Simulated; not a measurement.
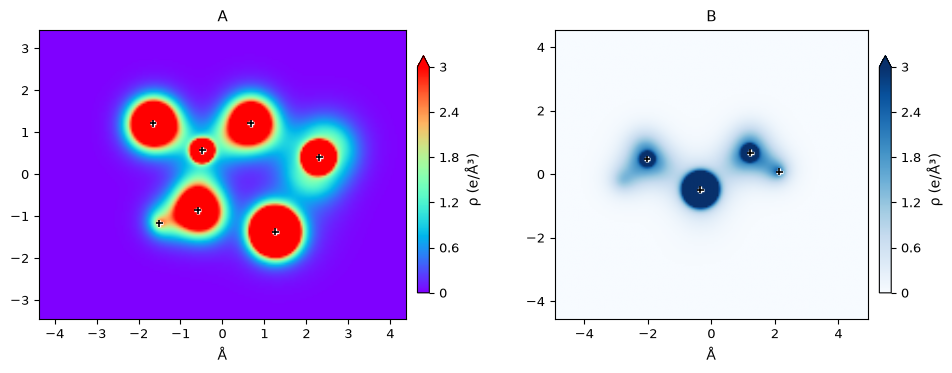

The total electron density of 2 systems, each on a plane through atoms (crosses mark nuclei in the plane).

Method: isolated molecule in a Gaussian basis; Kohn-Sham density functional theory, functional PBE0.

System 1: BCuFHO₂S, the molecular plane. Geometry: B3LYP/6-31G*.

```tsv
atom	x (Å)	y (Å)	z (Å)
B	-0.7128	0.0127	0.6157
Cu	0.2423	0.3056	-1.7971
F	-1.5298	-0.3213	1.6196
O	-1.1904	-0.3309	-0.6818
O	0.4504	0.6177	0.8306
S	1.6150	1.1031	-0.4830
H	-2.0577	-0.7681	-0.6655
```

System 2: C₃H₉FGe (SMILES [CH3][Ge]([CH3])([CH3])[F]), the plane of atoms Ge5, C1 and H7. Geometry: PBE0-D3(BJ)/pcseg-1.

```xyz
14

C    -1.1887   -2.1797    0.5703
C    -1.6083    1.0158    1.0186
C    -0.6388   -0.1072   -1.8772
F    -3.3334   -0.6190   -0.7529
Ge   -1.6253   -0.4666   -0.2402
H    -1.3181   -2.9872   -0.1586
H    -1.8468   -2.3732    1.4244
H    -0.1497   -2.1880    0.9205
H    -2.2619    0.7971    1.8701
H    -0.5932    1.1928    1.3936
H    -1.9651    1.9300    0.5318
H    -1.0029    0.8145   -2.3441
H     0.4312    0.0068   -1.6665
H    -0.7690   -0.9317   -2.5867
```

Which map belongs to which system?

Answer. Panel A is system 1, BCuFHO₂S: the plane holds B, Cu, F, O, S and H. B–O (1.33 Å): ρ at the midpoint is about 2.3 e/Å³. Panel B is system 2, C₃H₉FGe: the plane holds C, Ge and H. C–Ge (1.94 Å): ρ at the midpoint is about 0.91 e/Å³.

Of two timed runs behind this (inputs of 7 to 14 atoms), the shorter took 9 s of wall time and the longer 12 s, on 2 threads of Arm Neoverse V2. Launch command: `dft run input.yaml --threads 2 --pin off --max-ram 4350MiB --events-out events.jsonl --progress --plain --runs-dir runs`. The hosts were shared with other jobs. The program was a development build.
